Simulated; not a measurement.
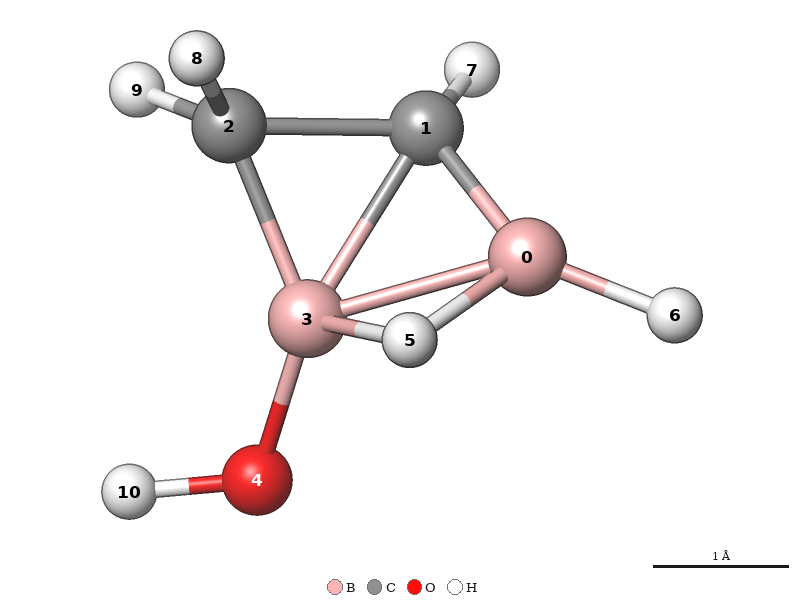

Starting geometry of the run. Atoms are numbered from 0, in the order of the input.

Input file:

```yaml
crystal:
  periodic: [false, false, false]
  atoms:
    - {symbol: B, position_ang: [-1.321154, 0.533510, 0.291057]}
    - {symbol: C, position_ang: [-0.381577, -0.328316, 0.983558]}
    - {symbol: C, position_ang: [1.055710, -0.017595, 0.618699]}
    - {symbol: B, position_ang: [0.108933, 0.052973, -0.608929]}
    - {symbol: O, position_ang: [0.116986, -0.447389, -1.886447]}
    - {symbol: H, position_ang: [-0.602483, 1.266114, -0.514171]}
    - {symbol: H, position_ang: [-2.488488, 0.690769, 0.171576]}
    - {symbol: H, position_ang: [-0.644938, -1.265882, 1.461281]}
    - {symbol: H, position_ang: [1.472882, 0.877338, 1.069199]}
    - {symbol: H, position_ang: [1.743902, -0.859448, 0.663328]}
    - {symbol: H, position_ang: [1.005629, -0.558974, -2.228552]}
basis:
  gaussian: {orbitals: "6-31G*"}
hamiltonian: {xc: {name: r2SCAN}, dispersion: rvv10}
md: {timestep: 0.5 fs, n_steps: 30, ensemble: nvt_nose_hoover, temperature: 300, initial_velocities: maxwell_boltzmann, seed: 556}
```

Command:

```sh
dft run in.yaml --threads 2 --pin off --events-out ev --progress --plain --max-ram 4352MiB
```

Result (its end):

```
mean field -5566.11983015 eV, -204.5511309065 hartree, gradient 9.6e-6 eV, S^2 0.000000; 1 other end points of the search recorded, 0 dependent functions left out
the calculation of the forces begins
reference -5566.11983702 eV, -204.5511311588 hartree; 18, 18 occupied and 69, 69 virtual orbitals, 1015 factors
md step    30: t =    15.00 fs  T =   130.5 K  F+E_penalty+E_count = -5566.11983015 eV  E_kin = 0.151802 eV  conserved = -5565.96920335 eV  (49 SCF iters)
Total energy: -5566.11983702 eV, -204.5511311588 hartree
Atom 0 at    -1.352048     0.553885     0.336385 Å, force     1.368853    -0.758822     0.512665 eV/Å
Atom 1 at    -0.384057    -0.354291     0.989110 Å, force    -0.726455     0.543204    -0.107884 eV/Å
Atom 2 at     1.046347     0.000310     0.614196 Å, force     0.109425    -0.298538     0.201841 eV/Å
Atom 3 at     0.109601     0.049187    -0.624812 Å, force    -0.474922    -0.307840    -0.589539 eV/Å
Atom 4 at     0.151731    -0.445366    -1.943326 Å, force     0.850091    -0.210648     0.942221 eV/Å
Atom 5 at    -0.684479     1.222032    -0.556315 Å, force     0.204719     0.123735    -0.118077 eV/Å
Atom 6 at    -2.468034     0.856985     0.482800 Å, force    -0.667526     0.036159    -0.381430 eV/Å
Atom 7 at    -0.659809    -1.259880     1.546227 Å, force     0.175375     0.193701    -0.223502 eV/Å
Atom 8 at     1.417334     0.908510     1.099993 Å, force     0.097913    -0.162323    -0.117861 eV/Å
Atom 9 at     1.745906    -0.844168     0.699463 Å, force     0.027019     0.235269    -0.142699 eV/Å
Atom 10 at     1.049384    -0.847398    -2.074995 Å, force    -0.964492     0.606104     0.024264 eV/Å
Dipole moment:     0.338371    -0.118482     0.044173 e Å
```

The run converged.

Timing: the calculation behind this (11 atoms in its input) took 2.2 min (wall time) on 2 threads of Arm Neoverse V2. The host was shared, so the time is rough. The program was a development build.
